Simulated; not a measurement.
A series of calculations on CH₉NSSi

## 1. Relaxation

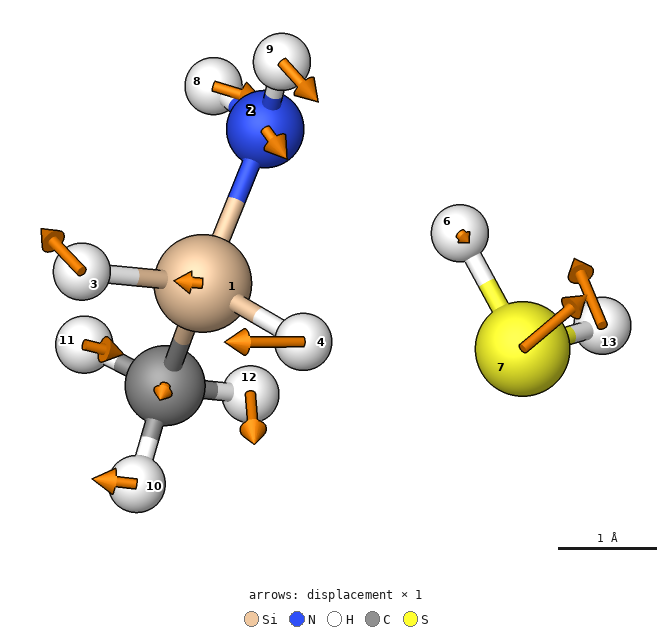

This is a relaxation of CH9NSSi. The starting structure is drawn; orange arrows show the displacements, at their true length. The two geometries are superimposed by the best rigid fit.

Style: ball-and-stick. Shown from a free direction.

The run was meant to prepare an end point of a later path (reaction) calculation, from a guessed geometry; whether the relaxed structure still is that end point isn't judged here.

Computed with RKS B3LYP/6-31G*.

Input file:
```yaml
crystal:
  periodic: [false, false, false]
  atoms:
    - { symbol: Si, position_ang: [-0.507822, -0.572503, 0.805006] }
    - { symbol: "N", position_ang: [0.850789, 0.49976, 1.280839] }
    - { symbol: H, position_ang: [-1.362189, -0.990365, 1.960716] }
    - { symbol: H, position_ang: [0.093912, -1.816087, 0.261344] }
    - { symbol: C, position_ang: [-1.584673, 0.334805, -0.438315] }
    - { symbol: H, position_ang: [1.827361, 0.027898, -0.76533] }
    - { symbol: S, position_ang: [1.695091, -0.743761, -1.873435] }
    - { symbol: H, position_ang: [0.58405, 1.454845, 1.509003] }
    - { symbol: H, position_ang: [1.462212, 0.149615, 2.01475] }
    - { symbol: H, position_ang: [-2.360214, -0.33775, -0.823689] }
    - { symbol: H, position_ang: [-2.089468, 1.193244, 0.020402] }
    - { symbol: H, position_ang: [-0.991577, 0.683708, -1.288217] }
    - { symbol: H, position_ang: [2.382529, 0.116791, -2.662973] }
basis:
  gaussian: { orbitals: "6-31G*" }
hamiltonian:
  xc: b3lyp
relax:
  f_tol: 0.03
  max_steps: 50
```

Command:
```bash
dft run input.yaml --threads 2 --pin off --max-ram 3072MiB --backend cpu --events-out ev --progress --plain --runs-dir out
```

Question: Describe the change and its energy.

Answer: Over 17 geometry steps the energy falls by 3.84 kcal/mol. The largest force component goes from 0.53 to 0.012 eV/Å. The forces were under the threshold at step 10 (counted from 0), but the run went on from there. The largest move after the best rigid fit is that of H13, 1.01 Å. By element the largest moves are H 1.01 Å, S 0.97 Å, N 0.43 Å, Si 0.31 Å, C 0.22 Å. Some distances before and after: Si1–N2 1.795 → 1.762 Å, H6–S7 1.357 → 1.366 Å, S7–H13 1.355 → 1.350 Å. Cost: 53 s on 2 threads of Intel(R) Xeon(R) Platinum 8375C CPU @ 2.90GHz (Ice Lake), on a shared host, peak memory 0.2 GiB.

Limits of the set-up: the start holds two separate molecules, 2.3 Å apart at their closest, whose relative position is a soft coordinate and is computed without a dispersion correction.

## 2. Relaxation

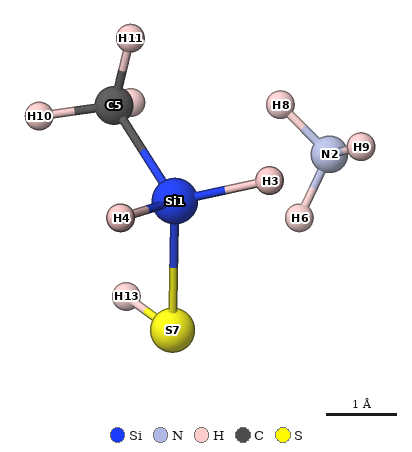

CH9NSSi, before the relaxation. A ball-and-stick model, seen at a tilt.

The run was meant to prepare an end point of a later path (reaction) calculation, from a guessed geometry; whether the relaxed structure still is that end point isn't judged here.

The calculation used RKS B3LYP/6-31G*.

The input:
```yaml
crystal:
  periodic: [false, false, false]
  atoms:
    - { symbol: Si, position_ang: [-0.347782, -1.114682, -0.000799] }
    - { symbol: "N", position_ang: [1.452537, 1.159535, 1.210122] }
    - { symbol: H, position_ang: [0.025657, -1.183127, 1.430181] }
    - { symbol: H, position_ang: [-1.207693, -2.312206, -0.219604] }
    - { symbol: C, position_ang: [-1.36446, 0.385026, -0.533588] }
    - { symbol: H, position_ang: [1.833204, 0.579001, 0.467487] }
    - { symbol: S, position_ang: [1.394798, -1.39792, -1.257884] }
    - { symbol: H, position_ang: [0.59545, 1.599238, 0.897596] }
    - { symbol: H, position_ang: [1.233394, 0.565435, 2.001569] }
    - { symbol: H, position_ang: [-1.928364, 0.122163, -1.436464] }
    - { symbol: H, position_ang: [-2.08844, 0.650876, 0.246346] }
    - { symbol: H, position_ang: [-0.76441, 1.270976, -0.762116] }
    - { symbol: H, position_ang: [1.166109, -0.324117, -2.042745] }
basis:
  gaussian: { orbitals: "6-31G*" }
hamiltonian:
  xc: b3lyp
relax:
  f_tol: 0.03
  max_steps: 50
output:
  orbitals: {}
```

Command:
```bash
dft run input.yaml --threads 2 --pin off --max-ram 3072MiB --backend cpu --events-out ev --progress --plain --runs-dir out
```

> What does the optimiser find from here?

The largest moves after the best rigid fit, 0.94 Å, are those of H8 and H12. By element the largest moves are H 0.94 Å, N 0.67 Å, Si 0.48 Å, C 0.24 Å, S 0.18 Å. Among the contacts that change: N2–H8 1.013 → 1.019 Å, Si1–C5 1.889 → 1.883 Å, Si1–S7 2.167 → 2.172 Å, Si1–H3 1.480 → 1.485 Å. Bond angles that change, for instance: H3–Si1–S7 110.6° → 103.0°, H3–Si1–C5 116.4° → 111.3°, H3–Si1–H4 104.5° → 109.2°. Among other motions, groups turn about Si1–S7 by about 55°. Over 23 geometry steps the energy falls by 28.2 kJ/mol. The largest force component goes from 0.58 to 0.018 eV/Å. The forces were under the threshold at step 15 (counted from 0), but the run went on from there.

The structure at the end:

```xyz
13

Si   -0.6087   -1.4444   -0.2382
N     1.8015    1.7210    1.3033
H    -0.3746   -1.8391    1.1744
H    -1.4618   -2.4703   -0.8977
C    -1.4268    0.2478   -0.3500
H     1.9934    1.0096    0.5979
S     1.3890   -1.4767   -1.0910
H     1.1282    2.3658    0.8917
H     1.3225    1.2491    2.0693
H    -1.5805    0.5526   -1.3914
H    -2.4067    0.2296    0.1427
H    -0.8052    1.0036    0.1415
H     1.0296   -1.1483   -2.3523
```

The end point in the same view:

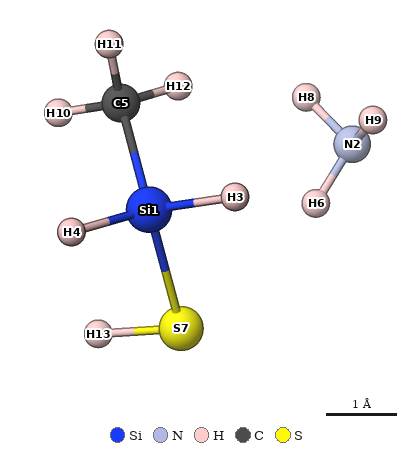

## 3. Path

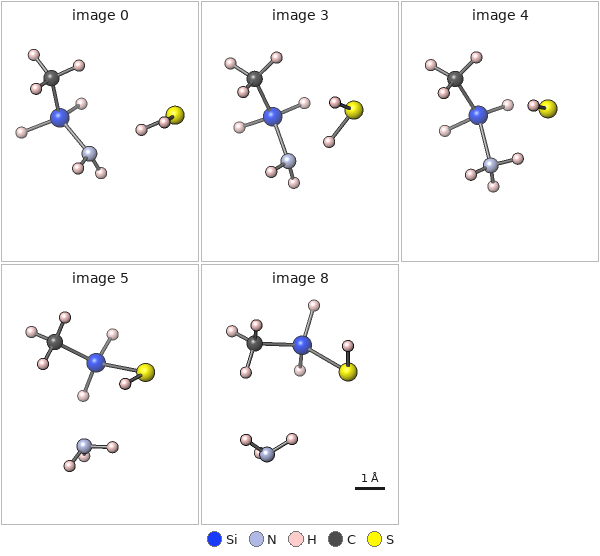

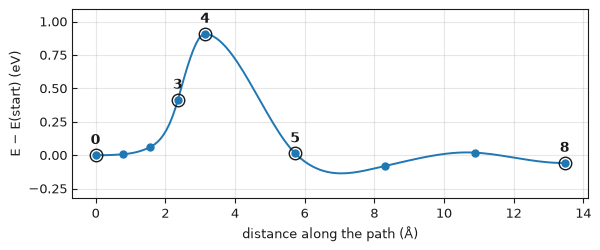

A search for the minimum-energy path of CH₉NSSi by the nudged elastic band. Images are numbered from 0 (start) to 8 (end). The picture is a ball-and-stick view, seen at a tilt.

All numbers below come from an electronic-structure code, RKS B3LYP/6-31G*. Settings: 7 movable images; climbing image; force threshold 0.05 eV/Å; iteration limit 60; starting path through a guess of the saddle point.

Question: Describe the mechanism and the energy profile.

Answer: The path has more than one stage, and so few images may leave a stage unresolved. Breaking: H–S (1.37 → 3.07 Å), N–Si (1.76 → 4.27 Å). Forming: H–N (2.14 → 1.02 Å), S–Si (4.48 → 2.17 Å). Forward barrier 0.91 eV, backward barrier 0.97 eV, with image 4 at the top; the reaction energy is −0.06 eV. Image 6 lies below both ends, at −0.08 eV, which points to an intermediate minimum that so few images don't resolve. The profile has 2 maxima (images 4, 7) with a dip at image 6 (−0.08 eV), so the process runs in steps. The band converged in 30 iterations. The largest component of the band force went from 12 to 0.047 eV/Å. The climbing image converged on the top of the path. Its vibrational analysis gives one imaginary mode (148i cm⁻¹), as a transition state must have.

The run took 9.5 min on 2 threads of Intel(R) Xeon(R) Platinum 8375C CPU @ 2.90GHz (Ice Lake), with other jobs on the host, peak memory 0.21 GiB.
